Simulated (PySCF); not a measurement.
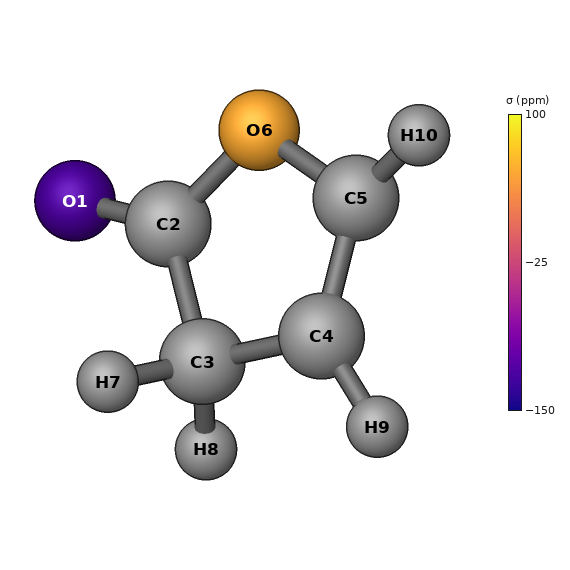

Atoms are coloured by their isotropic NMR shieldings (O only, the others grey). Geometry: a frame of a GFN2-xTB molecular-dynamics simulation, not a minimum. Properties computed with GIAO PBE0/pcSseg-1 NMR shielding, non-relativistic, gas phase (PySCF 2.14.0).

List the isotropic NMR shieldings of the O atoms.

```tsv
atom	σ (ppm)
O1	−117.5
O6	52.3
```

Time and hardware: the PBE0/pcSseg-1 NMR shielding run behind this (10 atoms in its input) needed 34 s of wall time on one thread (processor not recorded).
